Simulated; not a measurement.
# GaB2: from a guess to a relaxed structure, part 2 of 3

Aim: relax a trial structure of GaB2 and see where it ends.

DFT PBE, scalar-relativistic, plane waves, PAW. Earlier steps stand in the parts before.

**4. Full relaxation**

The end of the coarse run is made exact in the group found at a tolerance of 0.06 Å and reduced to its primitive cell.

Contents of input.yaml:

```yaml
crystal:
  lattice:
    - [4.1541948073, 0.0, 0.0]
    - [0.0, 4.1541948073, 0.0]
    - [0.0, 0.0, 2.4818249614]
  atoms:
    - { symbol: Ga, position: [0.5, 0.5, 0.0] }
    - { symbol: B, position: [0.0, 0.5, 0.0] }
    - { symbol: B, position: [0.5, 0.0, 0.0] }
basis:
  ecutwfc: 420
kpoints:
  mp_grid: { grid: [12, 12, 18] }
hamiltonian:
  xc: pbe
scf:
  occupations: { method: gaussian, width: 0.1 }
output:
  forces: true
  stress: true
  eigenvalues: true
  write_density: true
  write_potential: true
  elf: true
  volumetric_format: npy
relax:
  adjacent_minimum: "off"
  f_tol: 0.01
  max_steps: 80
  cell: { stress_tol: 0.05 }
```

Run with:

```console
$ dft run input.yaml --threads 1 --pin off --max-ram 2560MiB --backend cpu --events-out ev --progress --plain --runs-dir out
```

Output:

```text
Warning: RAYON_NUM_THREADS=1 ignored (pool sized by the plan → 1); use --threads N
[... 9 set-up lines as earlier in the session ...]
Crystal: 3 atoms, lattice volume = 42.830 Å³
Basis set: ecut = 420 eV, 817 PW (Γ), exchange–correlation on 60×60×36 points (8 copies of the dense FFT grid, shifted against one another)
Bands: 14, of which v1, the nominal top of the filled ones, is band 10 counted from 1 (9 counted from 0)
[... 1 set-up line as earlier in the session ...]
Space group: P4/mmm (ITA 123), of the structure as read, at distance tolerance 3.5e-5 Å
k-points: 280 of 2592
[... 8 set-up lines as earlier in the session ...]
SCF iter   1: F=—  HF=-4089.158349 eV  |F-HF|=—  |Δ(HF+E_count)|=         —  Δρ=4.67e-3  dr2=9.18e-3  ethr=1.77e-3  ⟨swp⟩=5.0  Hψ=19529  notcnv=0
preconditioner: auto → none  [metal: Δε(μ)=0.021 eV  Ē_g=13.426 eV  σ=0.100 eV  W_gap=0.12  n_scr=8 (ndim 8)  ℏωp=24.7 eV  f_vac=0.005  D(μ)=1.01/eV (n_scr^D=4)  sad-step TF]
SCF iter   2: F=—  HF=-4089.156528 eV  |F-HF|=—  |Δ(HF+E_count)|=   1.82e-3  Δρ=2.99e-3  dr2=4.43e-3  ethr=4.83e-5  ⟨swp⟩=1.1  Hψ=6207  notcnv=0
SCF iter   3: F=—  HF=-4089.155480 eV  |F-HF|=—  |Δ(HF+E_count)|=   1.05e-3  Δρ=4.45e-4  dr2=1.09e-4  ethr=2.33e-5  ⟨swp⟩=2.1  Hψ=4899  notcnv=0
SCF iter   4: F=—  HF=-4089.155472 eV  |F-HF|=—  |Δ(HF+E_count)|=   8.60e-6  Δρ=2.23e-4  dr2=1.30e-5  ethr=5.71e-7  ⟨swp⟩=2.0  Hψ=6510  notcnv=0
SCF iter   5: F=—  HF=-4089.155469 eV  |F-HF|=—  |Δ(HF+E_count)|=   2.93e-6  Δρ=1.08e-4  dr2=3.26e-6  ethr=6.82e-8  ⟨swp⟩=2.0  Hψ=6482  notcnv=0
SCF iter   6: F=—  HF=-4089.155467 eV  |F-HF|=—  |Δ(HF+E_count)|=   2.04e-6  Δρ=4.27e-5  dr2=8.36e-7  ethr=1.71e-8  ⟨swp⟩=2.0  Hψ=5386  notcnv=0
SCF iter   7: F=-4089.155466 eV  HF=-4089.155466 eV  |F-HF|=1.16e-7  |Δ(HF+E_count)|=   2.97e-7  Δρ=1.49e-5  dr2=7.93e-8  ethr=5.26e-10  ⟨swp⟩=7.4  Hψ=25593  notcnv=0
SCF 1 converged in 7 iterations: F = -4089.155466 eV  dr2 = 7.93e-8
relax step   1: F+E_penalty+E_count = -4089.15546635 eV  Δ(F+E_penalty+E_count) = +0.000e0 eV  max|allowed force component| = 2.630e-29 eV/Å  Δτ_max = 0.0000 Å  P = -0.734 GPa  Ω = 42.830 Å³  (7 SCF iters, dr2 threshold 1.00e-7 eV, accepted)
Crystal: 3 atoms, lattice volume = 42.353 Å³
[... 2 set-up lines as earlier in the session ...]
iter 1 solved again at ethr=1.47e-6 eV; its pass at ethr=3.10e-3 eV (dr2=2.79e-4 eV) is discarded
SCF iter   1: F=—  HF=-4089.164381 eV  |F-HF|=—  |Δ(HF+E_count)|=         —  Δρ=8.91e-4  dr2=3.40e-4  ethr=1.47e-6  ⟨swp⟩=2.3  Hψ=26083  notcnv=0
preconditioner: auto → none  [metal: Δε(μ)=0.006 eV  Ē_g=13.489 eV  σ=0.100 eV  W_gap=0.04  n_scr=8 (ndim 8)  ℏωp=24.9 eV  f_vac=0.007  D(μ)=1.09/eV (n_scr^D=8)]
SCF iter   2: F=—  HF=-4089.164292 eV  |F-HF|=—  |Δ(HF+E_count)|=   8.86e-5  Δρ=3.39e-4  dr2=3.95e-5  ethr=1.47e-6  ⟨swp⟩=1.2  Hψ=4089  notcnv=0
SCF iter   3: F=—  HF=-4089.164279 eV  |F-HF|=—  |Δ(HF+E_count)|=   1.32e-5  Δρ=4.65e-5  dr2=4.35e-7  ethr=2.08e-7  ⟨swp⟩=2.2  Hψ=5144  notcnv=0
iter 4 did not close the SCF: its close was put off for the readings that it lacked (scf_convergence_deferred on its scf_iter line)
SCF iter   4: F=-4089.164280 eV  HF=-4089.164280 eV  |F-HF|=7.51e-8  |Δ(HF+E_count)|=   2.70e-7  Δρ=1.63e-5  dr2=7.47e-8  ethr=2.29e-9  ⟨swp⟩=2.1  Hψ=6454  notcnv=0
iter 5 did not close the SCF: its close was put off for the readings that it lacked (scf_convergence_deferred on its scf_iter line)
SCF iter   5: F=-4089.164280 eV  HF=-4089.164280 eV  |F-HF|=1.67e-8  |Δ(HF+E_count)|=   1.13e-9  Δρ=7.16e-6  dr2=1.48e-8  ethr=3.93e-10  ⟨swp⟩=2.0  Hψ=6575  notcnv=0
SCF iter   6: F=-4089.164280 eV  HF=-4089.164280 eV  |F-HF|=2.34e-9  |Δ(HF+E_count)|=   1.17e-9  Δρ=2.61e-6  dr2=1.92e-9  ethr=7.81e-11  ⟨swp⟩=5.3  Hψ=21668  notcnv=0
SCF 2 converged in 6 iterations: F = -4089.164280 eV  dr2 = 1.92e-9
relax step   2: F+E_penalty+E_count = -4089.16427959 eV  Δ(F+E_penalty+E_count) = -8.813e-3 eV  max|allowed force component| = 1.657e-29 eV/Å  Δτ_max = 0.0000 Å  P = -0.136 GPa  Ω = 42.353 Å³  energy of the carried Pulay correction = +3.682e-4 eV  (6 SCF iters, dr2 threshold 3.00e-7 eV, accepted)
Crystal: 3 atoms, lattice volume = 41.810 Å³
Basis set: ecut = 420 eV, 801 PW (Γ), exchange–correlation on 60×60×36 points (8 copies of the dense FFT grid, shifted against one another)
iter 1 solved again at ethr=1.06e-5 eV; its pass at ethr=3.10e-3 eV (dr2=2.01e-3 eV) is discarded
SCF iter   1: F=—  HF=-4089.168856 eV  |F-HF|=—  |Δ(HF+E_count)|=         —  Δρ=2.17e-3  dr2=2.09e-3  ethr=1.06e-5  ⟨swp⟩=2.1  Hψ=28025  notcnv=0
preconditioner: auto → none  [metal: Δε(μ)=0.010 eV  Ē_g=13.614 eV  σ=0.100 eV  W_gap=0.06  n_scr=8 (ndim 8)  ℏωp=25.0 eV  f_vac=0.008  D(μ)=1.00/eV (n_scr^D=4)]
SCF iter   2: F=—  HF=-4089.168294 eV  |F-HF|=—  |Δ(HF+E_count)|=   5.62e-4  Δρ=8.77e-4  dr2=2.34e-4  ethr=1.06e-5  ⟨swp⟩=2.0  Hψ=5114  notcnv=0
SCF iter   3: F=—  HF=-4089.168249 eV  |F-HF|=—  |Δ(HF+E_count)|=   4.56e-5  Δρ=2.41e-4  dr2=1.78e-5  ethr=1.23e-6  ⟨swp⟩=2.5  Hψ=6484  notcnv=0
SCF iter   4: F=—  HF=-4089.168237 eV  |F-HF|=—  |Δ(HF+E_count)|=   1.21e-5  Δρ=6.78e-5  dr2=1.07e-6  ethr=9.37e-8  ⟨swp⟩=2.0  Hψ=6522  notcnv=0
iter 5 did not close the SCF: its close was put off for the readings that it lacked (scf_convergence_deferred on its scf_iter line)
SCF iter   5: F=-4089.168237 eV  HF=-4089.168237 eV  |F-HF|=4.99e-8  |Δ(HF+E_count)|=   3.91e-7  Δρ=1.71e-5  dr2=6.03e-8  ethr=5.63e-9  ⟨swp⟩=2.9  Hψ=6760  notcnv=0
SCF iter   6: F=-4089.168237 eV  HF=-4089.168237 eV  |F-HF|=7.90e-10  |Δ(HF+E_count)|=   5.95e-8  Δρ=1.29e-6  dr2=3.57e-10  ethr=3.17e-10  ⟨swp⟩=6.2  Hψ=24694  notcnv=0
the search or the solves at the SCF's close seem to have found levels that the self-consistency loop had missed (the run counts 1). By its estimate they hold under 1e-12 electrons; where the run keeps them, the occupations were computed again with them
SCF 3 converged in 6 iterations: F = -4089.168237 eV  dr2 = 3.57e-10
relax step   3: F+E_penalty+E_count = -4089.16823711 eV  Δ(F+E_penalty+E_count) = -3.958e-3 eV  max|allowed force component| = 2.235e-30 eV/Å  Δτ_max = 0.0000 Å  P = +0.523 GPa  Ω = 41.810 Å³  energy of the carried Pulay correction = +7.880e-4 eV  (6 SCF iters, dr2 threshold 3.00e-7 eV, accepted)
Crystal: 3 atoms, lattice volume = 42.178 Å³
Basis set: ecut = 420 eV, 809 PW (Γ), exchange–correlation on 60×60×36 points (8 copies of the dense FFT grid, shifted against one another)
iter 1 solved again at ethr=1.83e-6 eV; its pass at ethr=3.10e-3 eV (dr2=3.48e-4 eV) is discarded
SCF iter   1: F=—  HF=-4089.169660 eV  |F-HF|=—  |Δ(HF+E_count)|=         —  Δρ=9.50e-4  dr2=3.82e-4  ethr=1.83e-6  ⟨swp⟩=2.2  Hψ=26851  notcnv=0
preconditioner: auto → none  [metal: Δε(μ)=0.025 eV  Ē_g=13.531 eV  σ=0.100 eV  W_gap=0.14  n_scr=8 (ndim 8)  ℏωp=24.9 eV  f_vac=0.008  D(μ)=1.04/eV (n_scr^D=4)]
SCF iter   2: F=—  HF=-4089.169557 eV  |F-HF|=—  |Δ(HF+E_count)|=   1.03e-4  Δρ=3.82e-4  dr2=4.80e-5  ethr=1.83e-6  ⟨swp⟩=1.0  Hψ=3933  notcnv=0
SCF iter   3: F=—  HF=-4089.169539 eV  |F-HF|=—  |Δ(HF+E_count)|=   1.80e-5  Δρ=4.62e-5  dr2=6.62e-7  ethr=2.53e-7  ⟨swp⟩=2.2  Hψ=5150  notcnv=0
iter 4 did not close the SCF: its close was put off for the readings that it lacked (scf_convergence_deferred on its scf_iter line)
SCF iter   4: F=-4089.169539 eV  HF=-4089.169539 eV  |F-HF|=1.66e-7  |Δ(HF+E_count)|=   1.17e-7  Δρ=2.17e-5  dr2=1.14e-7  ethr=3.49e-9  ⟨swp⟩=2.0  Hψ=6572  notcnv=0
iter 5 did not close the SCF: its close was put off for the readings that it lacked (scf_convergence_deferred on its scf_iter line)
SCF iter   5: F=-4089.169539 eV  HF=-4089.169539 eV  |F-HF|=8.53e-9  |Δ(HF+E_count)|=   3.68e-8  Δρ=6.59e-6  dr2=1.05e-8  ethr=6.01e-10  ⟨swp⟩=2.0  Hψ=6506  notcnv=0
SCF iter   6: F=-4089.169539 eV  HF=-4089.169539 eV  |F-HF|=2.35e-10  |Δ(HF+E_count)|=   9.44e-9  Δρ=1.14e-6  dr2=3.28e-10  ethr=5.55e-11  ⟨swp⟩=5.4  Hψ=21000  notcnv=0
SCF 4 converged in 6 iterations: F = -4089.169539 eV  dr2 = 3.28e-10
relax step   4: F+E_penalty+E_count = -4089.16953888 eV  Δ(F+E_penalty+E_count) = -1.302e-3 eV  max|allowed force component| = 8.152e-30 eV/Å  Δτ_max = 0.0000 Å  P = -0.077 GPa  Ω = 42.178 Å³  energy of the carried Pulay correction = +4.999e-4 eV  (6 SCF iters, dr2 threshold 3.00e-7 eV, accepted)
Crystal: 3 atoms, lattice volume = 42.119 Å³
iter 1 solved again at ethr=1.98e-7 eV; its pass at ethr=3.10e-3 eV (dr2=3.76e-5 eV) is discarded
SCF iter   1: F=—  HF=-4089.169798 eV  |F-HF|=—  |Δ(HF+E_count)|=         —  Δρ=3.27e-4  dr2=4.86e-5  ethr=1.98e-7  ⟨swp⟩=2.9  Hψ=26483  notcnv=0
preconditioner: auto → none  [metal: Δε(μ)=0.027 eV  Ē_g=13.547 eV  σ=0.100 eV  W_gap=0.15  n_scr=8 (ndim 8)  ℏωp=24.9 eV  f_vac=0.008  D(μ)=1.01/eV (n_scr^D=4)]
SCF iter   2: F=—  HF=-4089.169779 eV  |F-HF|=—  |Δ(HF+E_count)|=   1.90e-5  Δρ=1.30e-4  dr2=5.10e-6  ethr=1.98e-7  ⟨swp⟩=2.7  Hψ=6007  notcnv=0
SCF iter   3: F=—  HF=-4089.169778 eV  |F-HF|=—  |Δ(HF+E_count)|=   9.43e-7  Δρ=3.77e-5  dr2=4.37e-7  ethr=2.68e-8  ⟨swp⟩=2.5  Hψ=6342  notcnv=0
iter 4 did not close the SCF: its close was put off for the readings that it lacked (scf_convergence_deferred on its scf_iter line)
SCF iter   4: F=-4089.169778 eV  HF=-4089.169778 eV  |F-HF|=1.83e-9  |Δ(HF+E_count)|=   2.63e-7  Δρ=1.02e-5  dr2=2.33e-8  ethr=2.30e-9  ⟨swp⟩=2.0  Hψ=6507  notcnv=0
iter 5 did not close the SCF: its close was put off for the readings that it lacked (scf_convergence_deferred on its scf_iter line)
SCF iter   5: F=-4089.169778 eV  HF=-4089.169778 eV  |F-HF|=1.16e-9  |Δ(HF+E_count)|=   6.61e-9  Δρ=2.57e-6  dr2=1.37e-9  ethr=1.23e-10  ⟨swp⟩=2.1  Hψ=6422  notcnv=0
SCF iter   6: F=-4089.169778 eV  HF=-4089.169778 eV  |F-HF|=5.91e-12  |Δ(HF+E_count)|=   1.34e-9  Δρ=1.63e-7  dr2=9.30e-12  ethr=7.21e-12  ⟨swp⟩=4.9  Hψ=20420  notcnv=0
SCF 5 converged in 6 iterations: F = -4089.169778 eV  dr2 = 9.30e-12
relax step   5: F+E_penalty+E_count = -4089.16977822 eV  Δ(F+E_penalty+E_count) = -2.393e-4 eV  max|allowed force component| = 6.311e-30 eV/Å  Δτ_max = 0.0000 Å  P = -0.008 GPa  Ω = 42.119 Å³  energy of the carried Pulay correction = +5.454e-4 eV  (6 SCF iters, dr2 threshold 3.00e-7 eV, accepted)
Crystal: 3 atoms, lattice volume = 42.118 Å³
iter 1 solved again at ethr=6.84e-9 eV; its pass at ethr=3.10e-3 eV (dr2=1.30e-6 eV) is discarded
SCF iter   1: F=—  HF=-4089.169792 eV  |F-HF|=—  |Δ(HF+E_count)|=         —  Δρ=5.86e-5  dr2=1.60e-6  ethr=6.84e-9  ⟨swp⟩=2.0  Hψ=24812  notcnv=0
preconditioner: auto → none  [metal: Δε(μ)=0.023 eV  Ē_g=13.543 eV  σ=0.100 eV  W_gap=0.13  n_scr=8 (ndim 8)  ℏωp=24.9 eV  f_vac=0.008  D(μ)=1.01/eV (n_scr^D=4)]
SCF iter   2: F=—  HF=-4089.169786 eV  |F-HF|=—  |Δ(HF+E_count)|=   6.17e-6  Δρ=2.17e-5  dr2=1.48e-7  ethr=6.84e-9  ⟨swp⟩=2.7  Hψ=6218  notcnv=0
SCF iter   3: F=—  HF=-4089.169786 eV  |F-HF|=—  |Δ(HF+E_count)|=   3.17e-8  Δρ=7.77e-6  dr2=1.82e-8  ethr=7.82e-10  ⟨swp⟩=2.5  Hψ=6403  notcnv=0
iter 4 did not close the SCF: its close was put off for the readings that it lacked (scf_convergence_deferred on its scf_iter line)
SCF iter   4: F=-4089.169786 eV  HF=-4089.169786 eV  |F-HF|=8.46e-11  |Δ(HF+E_count)|=   9.80e-9  Δρ=1.71e-6  dr2=7.21e-10  ethr=9.56e-11  ⟨swp⟩=2.0  Hψ=6475  notcnv=0
iter 5 did not close the SCF: its close was put off for the readings that it lacked (scf_convergence_deferred on its scf_iter line)
SCF iter   5: F=-4089.169786 eV  HF=-4089.169786 eV  |F-HF|=3.41e-11  |Δ(HF+E_count)|=  1.62e-10  Δρ=4.38e-7  dr2=3.83e-11  ethr=3.79e-12  ⟨swp⟩=2.1  Hψ=6528  notcnv=0
SCF iter   6: F=-4089.169786 eV  HF=-4089.169786 eV  |F-HF|=4.55e-13  |Δ(HF+E_count)|=  3.91e-11  Δρ=2.81e-8  dr2=4.49e-13  ethr=1.00e-12  ⟨swp⟩=4.8  Hψ=17538  notcnv=0
SCF 6 converged in 6 iterations: F = -4089.169786 eV  dr2 = 4.49e-13
relax step   6: F+E_penalty+E_count = -4089.16978577 eV  Δ(F+E_penalty+E_count) = -7.549e-6 eV  max|allowed force component| = 1.841e-29 eV/Å  Δτ_max = 0.0000 Å  P = +0.002 GPa  Ω = 42.118 Å³  energy of the carried Pulay correction = +5.468e-4 eV  (6 SCF iters, accepted)
Initial wavefunctions: pseudopotential atomic-orbital guess (no wavefunctions were taken with the density)
iter 1 solved again at ethr=2.21e-7 eV; its pass at ethr=3.10e-3 eV (dr2=4.19e-5 eV) is discarded
SCF iter   1: F=—  HF=-4089.169255 eV  |F-HF|=—  |Δ(HF+E_count)|=         —  Δρ=1.25e-4  dr2=2.51e-7  ethr=2.21e-7  ⟨swp⟩=3.0  Hψ=29916  notcnv=0
preconditioner: auto → none  [metal: Δε(μ)=0.023 eV  Ē_g=13.544 eV  σ=0.100 eV  W_gap=0.13  n_scr=8 (ndim 8)  ℏωp=24.9 eV  f_vac=0.008  D(μ)=1.01/eV (n_scr^D=4)]
SCF iter   2: F=—  HF=-4089.169310 eV  |F-HF|=—  |Δ(HF+E_count)|=   5.47e-5  Δρ=6.40e-5  dr2=9.87e-8  ethr=1.32e-9  ⟨swp⟩=2.2  Hψ=6401  notcnv=0
SCF iter   3: F=—  HF=-4089.169328 eV  |F-HF|=—  |Δ(HF+E_count)|=   1.84e-5  Δρ=1.19e-5  dr2=1.64e-8  ethr=5.19e-10  ⟨swp⟩=2.0  Hψ=6596  notcnv=0
SCF iter   4: F=—  HF=-4089.169329 eV  |F-HF|=—  |Δ(HF+E_count)|=   4.84e-7  Δρ=1.73e-6  dr2=1.28e-10  ethr=8.62e-11  ⟨swp⟩=2.0  Hψ=6538  notcnv=0
iter 5 did not close the SCF: its close was put off for the readings that it lacked (scf_convergence_deferred on its scf_iter line)
SCF iter   5: F=-4089.169329 eV  HF=-4089.169329 eV  |F-HF|=2.23e-11  |Δ(HF+E_count)|=   1.02e-8  Δρ=1.93e-7  dr2=6.00e-12  ethr=1.00e-12  ⟨swp⟩=2.0  Hψ=6576  notcnv=0
SCF iter   6: F=-4089.169329 eV  HF=-4089.169329 eV  |F-HF|=9.09e-13  |Δ(HF+E_count)|=  2.46e-11  Δρ=4.45e-8  dr2=4.87e-13  ethr=1.00e-12  ⟨swp⟩=4.0  Hψ=16641  notcnv=0
SCF 7 converged in 6 iterations: F = -4089.169329 eV  dr2 = 4.87e-13
relax step   7: F+E_penalty+E_count = -4089.16932875 eV  Δ(F+E_penalty+E_count) = +4.570e-4 eV  max|allowed force component| = 1.052e-30 eV/Å  Δτ_max = 0.0000 Å  P = -0.009 GPa  Ω = 42.118 Å³  stress off target by 2.89e-2 GPa  SCF on the basis re-selected at this cell (its energy is not comparable with the rows above)  (6 SCF iters)
basis re-selected at this cell: Δ(F+E_penalty+E_count) = +4.570e-4 eV, ΔP = -0.011 GPa vs the last step (what re-selecting the basis moved, of the pressure what is left beyond the Pulay correction that the steps carried, after the strain that the cell walked since its last selection, with what the two solves' SCF thresholds leave and, on support functions, any second-order correction that the steps lacked; it is no measure of the basis error at this ecutwfc). This SCF's stress stands 2.89e-2 GPa from its target on what of the cell is left free (relax.cell.stress_tol is 5.00e-2 GPa) and its largest allowed force component is 1.05e-30 eV/Å (relax.f_tol is 1.00e-2 eV/Å): within both
SCF converged after 6 iterations
Free energy (F): -4089.169329 eV
Harris-Foulkes:  -4089.169329 eV  (|F-HF|=9.09e-13)
Internal energy: -4089.164256 eV  (E = F + TS)
E sigma→0 (E₀):  -4089.166792 eV
Entropy (-TS):   -0.005073 eV (-1.691 meV/atom)
Fermi energy:    6.702374 eV
--- Per-component energies (eV) ---
  E_band       = -67.018426
  E_kinetic    = 195.887837
  E_local      = -2414.924813  (includes V_loc(G=0)·N_el)
  E_nonlocal   = 449.500928
  E_hartree    = 1120.318165
  E_xc         = -128.856174
  E_vxc        = -128.354160  (∫ρ·V_xc dr)
  E_paw        = -2141.930364  (= ΣΔE_a)
  E_vpaw       = -409.764456  (= ΣTr[D̂ρ^β])
  E_aug_tail   = -0.000096  (compensation charges beyond the density's cutoff)
  E_ewald      = -1169.159738
  E_smearing   = -0.005073  (= −TS)
  E_closure    = -0.000000  (closes the sum)
  Σ components = -4089.169329   (vs F -4089.169329, Δ=0.00e0)
--- Forces (eV/Å), atoms counted from 1 ---
  atom   1  Ga     0.00000000     0.00000000     0.00000000
  atom   2  B      0.00000000     0.00000000     0.00000000
  atom   3  B      0.00000000     0.00000000     0.00000000
  max |Σ_I F_I| component: 1.58e-30 eV/Å
--- Stress (GPa, compression-positive) ---
        0.000862       0.000000       0.000000
        0.000000       0.000862       0.000000
        0.000000       0.000000      -0.028865
  P = ⅓ Tr σ = -0.0090 GPa (-0.090 kbar)
--- Band table (eV; the first three rows and the last of 280) ---
  k-point 0: bands = ["-8.9812", "-8.4791", "-8.1908", "-8.0959", "-8.0959", "-5.4014", "1.8272", "2.1616", "2.1616", "6.1437", "8.6997", "8.6997", "13.6391", "15.1517"]
  k-point 1: bands = ["-8.9541", "-8.4750", "-8.1888", "-8.1103", "-8.1103", "-5.3294", "1.8787", "2.2325", "2.2325", "6.2018", "8.7538", "8.7538", "13.1307", "14.8701"]
  k-point 2: bands = ["-8.8767", "-8.4631", "-8.1829", "-8.1516", "-8.1516", "-5.1119", "2.0335", "2.4423", "2.4423", "6.3765", "8.9135", "8.9135", "11.8815", "14.1125"]
  k-point 279: bands = ["-8.5677", "-8.5677", "-8.3367", "-8.1456", "-8.1178", "2.0968", "2.8928", "2.8928", "4.5501", "4.5501", "4.6418", "7.0589", "11.2800", "12.6489"]
--- Relaxed structure (6 steps of the walk, 6 accepted, 1 SCFs on fresh bases) ---
  F+E_penalty+E_count = -4089.16932875 eV   max|allowed force component| = 1.052e-30 eV/Å   (the final SCF, on the basis selected at the relaxed cell)
  cell:  # Å, volume = 42.1178 Å³
    - [4.1772065437985875, -6.431391098080656e-35, 0.0]
    - [-6.431391098080656e-35, 4.1772065437985875, 0.0]
    - [0.0, 0.0, 2.413755773234864]
  atoms:
    - { symbol: Ga, position: [0.49999999999999994, 0.49999999999999994, 0.0] }
    - { symbol: B, position: [-1.3733265243039531e-36, 0.49999999999999994, 0.0] }
    - { symbol: B, position: [0.49999999999999994, -1.1129981446968899e-37, 0.0] }
```

Run time: 38 s. Hardware: 1 thread of INTEL XEON PLATINUM 8581C at 2.30GHz (Emerald Rapids), shared host; peak memory 0.53 GiB.

The steps of the relaxation:

| step | energy from step 1 (eV/cell) | largest force component (eV/Å) | pressure (GPa) | volume (Å³) |
| --- | --- | --- | --- | --- |
| 1 | 0.0000 | 0.0000 | -0.73 | 42.83 |
| 2 | -0.0088 | 0.0000 | -0.14 | 42.35 |
| 3 | -0.0128 | 0.0000 | 0.52 | 41.81 |
| 4 | -0.0141 | 0.0000 | -0.08 | 42.18 |
| 5 | -0.0143 | 0.0000 | -0.01 | 42.12 |
| 6 | -0.0143 | 0.0000 | 0.00 | 42.12 |
| 7 | -0.0139 | 0.0000 | -0.01 | 42.12 |

Step 1 is the start. Step 7 repeats the geometry before it on a plane-wave basis chosen anew for that cell, so its energy need not be comparable with the rows above.

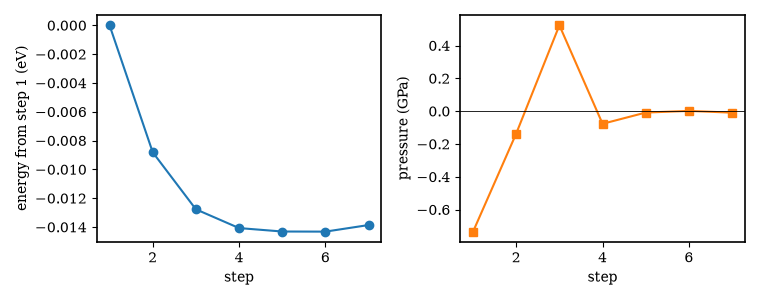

Energy and pressure along the relaxation.

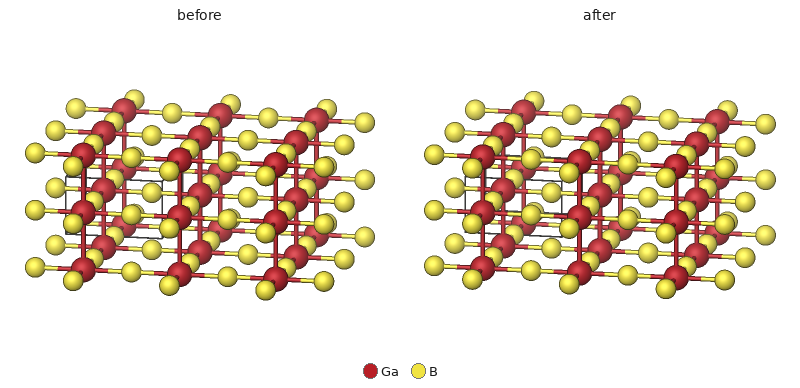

The structure before (left) and after (right) the relaxation, drawn at the same scale. The change is too small to see at this scale.

|  | before | after | change |
| --- | --- | --- | --- |
| a (Å) | 4.154 | 4.177 | +0.6 % |
| b (Å) | 4.154 | 4.177 | +0.6 % |
| c (Å) | 2.482 | 2.414 | -2.7 % |
| volume (Å³/atom) | 14.28 | 14.04 | -1.7 % |
| shortest distance (Å) | 2.077 | 2.089 | +0.6 % |
| space group (0.01 Å) | P4/mmm | P4/mmm | same |

The run keeps the 16 symmetry operations of the start, so it could not have lowered the symmetry.

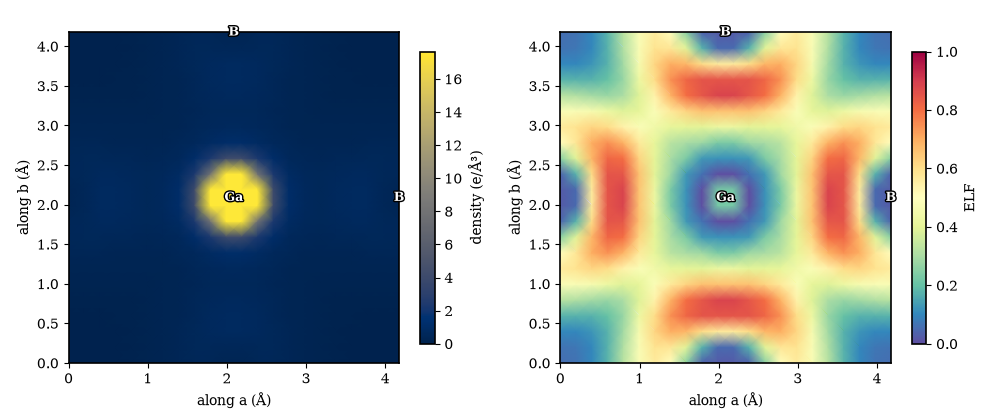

Density (left) and ELF (right) in a lattice plane of the grid's cell (edges 4.18 and 4.18 Å, at 0.000 of the third edge), which holds Ga and B. Only atoms in the plane are labelled; the density scale stops at 17.66 e/Å³. Both are smooth fields of the valence electrons: close to the nuclei they are not physical.

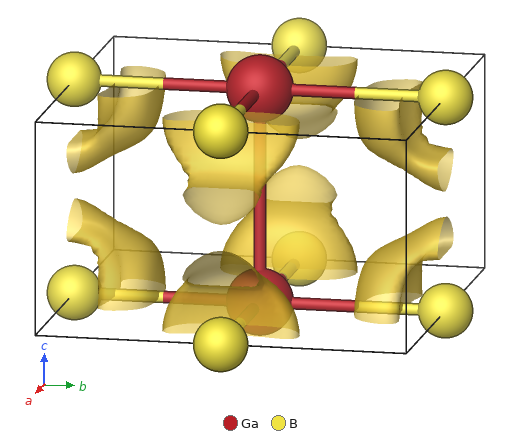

Surface of ELF = 0.70, drawn in one cell.

Maxima of ELF outside the ion cores: 0.88 on the B–Ga line, 0.8 Å from B; 0.76 on the B–B line, 0.8 Å from B; 0.76 in the shell around B, 0.7 Å from B.

(Part 2 of 3 ends here.)
